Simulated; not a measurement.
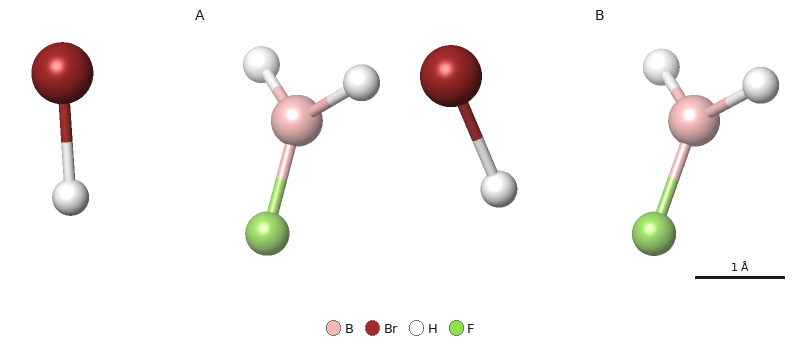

Two geometries of BH₃BrF, drawn at one scale. One is the start of a relaxation, the other its converged end. Style: ball-and-stick. Shown at a tilt.

All numbers below come from UKS B3LYP-D4/def2-SVP. Settings: collinear spin; force threshold 0.03 eV/Å; at most 50 steps.

> Which of the two is the end point?

Structure A is the relaxed one. The run prepares an end point of a later path (reaction) calculation, from a guessed geometry. After 10 accepted moves (14 points after the start) the energy has fallen by 0.069 eV. The largest force component goes from 0.95 to 0.012 eV/Å. The line search rejected the trial steps at points 2, 7, 9, 11 of the run. The forces were under the threshold at step 10, but the run went on from there. The atom that moves furthest after the best rigid fit is an H atom (0.38 Å). Largest moves by element: H 0.38 Å, F 0.18 Å, Br 0.15 Å, B 0.04 Å. Some distances before and after: Br–H 1.476 → 1.430 Å, B–F 1.368 → 1.327 Å.

Timing: the B3LYP-D4/def2-SVP relaxation behind this (6 atoms in its input) needed 22 s of wall time on 2 threads of AMD EPYC 9R14 (Zen 4), with a peak memory of 0.22 GiB. The host was shared, so the time is rough. The program was a development build.
